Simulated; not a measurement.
Consider IrO2 (1T sheet).

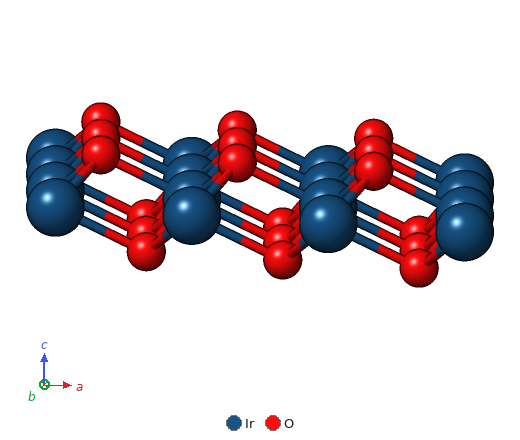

The structure (iridium blue, oxygen red). 3×3×1 cells are drawn. Some periodic images of atoms are drawn too.

The cell holds 3 atoms: 1 Ir and 2 O. Its edges and angles: a = 3.148 Å, b = 3.148 Å, c = 28.793 Å, α = 90.0°, β = 90.0°, γ = 120.0°. Vacuum lies along c.

```xyz
3
Lattice="0.0000 2.2259 2.2259 2.2259 -2.2259 0.0000 16.6236 16.6236 -16.6236" Properties=species:S:1:pos:R:3
Ir    5.3395    5.3395   -5.3395
O     7.3377    5.1118   -5.1118
O     5.5672    5.5672   -3.3412
```

The structure was relaxed with PBE. The structure was generated from a model, not taken from a measurement. The runs that relaxed it are not among those shown. The program's search for lower electronic states was switched off, so nothing shows that the state found is the lowest. Spin-orbit coupling is left out unless a run names it. PAW set soft_2, made with PBE.

A constrained-RPA run (non-magnetic PBE; Ir t2g + anion p, bands v9 to v1, 6×6×1 mesh, medium accuracy) builds 9 functions on bands 8.5 eV wide, with 17.0 electrons in the window. The bare on-site interaction is 15.5 eV and the bare J 0.65 eV.

Q: Estimate U, U′ and J.

On the Ir t2g shell, U = 5.16 eV (33 % of the bare value), U′ = 4.15 eV, J = 0.47 eV.

The parent state is non-magnetic and the interaction static (zero frequency); U depends on the window and the orbitals, so it belongs to this model alone. Spin-orbit coupling, which is strong for atoms this heavy, is left out. A window that holds the anion p bands defines a model with explicit ligands; its U belongs to that model and is not the U of DFT+U.

Run time: 3.5 min on 4 threads of Arm Neoverse V1, shared host (SCF and constrained RPA, PBE, IrO2, 3 atoms, k-mesh 12×12×1, cutoff 420 eV, screening k-mesh 6×6×1).

[Paths, hosts, dates, memory and timing lines, banners, echoed tables and standing remarks are left out of the program output.]

[Logs are printed without paths, hosts, clocks, repeated set-up lines and the standing remarks that a program may print on its own settings, such as how far it seeks lower states.]

[Runs of the session that timed out or met a known fault of the program may be left out.]

[Hosts, paths, dates, database ids (printed as entryN), source tags and the programs' standing remarks are cut or masked in the printed files.]
